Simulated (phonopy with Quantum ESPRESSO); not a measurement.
# Vibrational modes of MoS₂

Two layers of MoS₂, with a = 3.139 Å in the plane. The arrows show how the atoms move in three of the vibrations at the zone centre; half a period later all arrows turn round. Modes computed with PBEsol in Quantum ESPRESSO and phonopy from the forces in 1 × 1 × 1 supercells with displaced atoms (9 × 9 × 1 k-points for the unit cell).

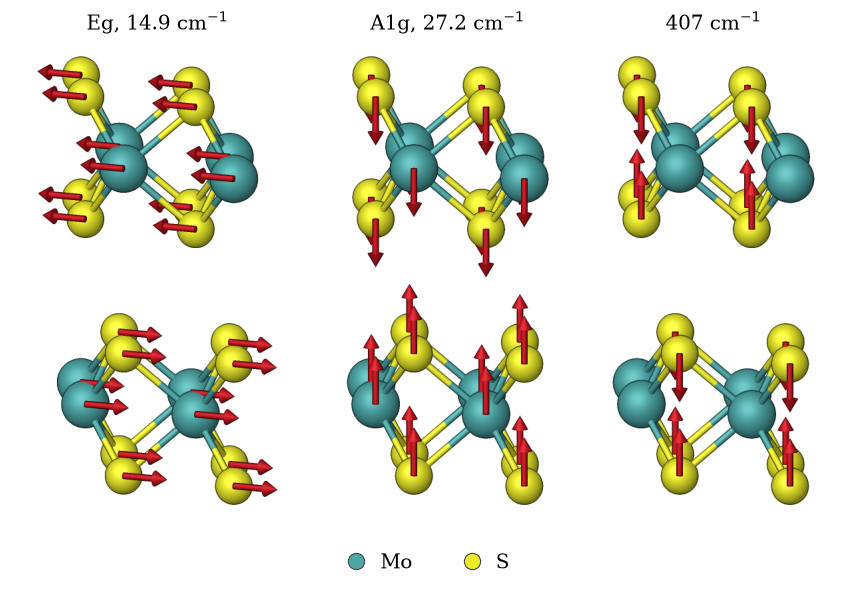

The Eg mode at 14.9 cm⁻¹ is twofold, so the motion can also point elsewhere; in it Mo has 60 % of the kinetic energy. The A1g mode at 27.2 cm⁻¹: Mo has 60 % of the kinetic energy. The mode at 407 cm⁻¹: the Mo atoms stay at rest and the S atoms move.

Cost of the run (Quantum ESPRESSO, forces on displaced supercells, PBEsol, MoS2, 6 atoms, k-mesh 9×9×1, supercell 1×1×1): 5.2 min of wall time on 8 threads of Arm Neoverse V1, shared host.

[This study's Quantum ESPRESSO runs used version 7.5.]
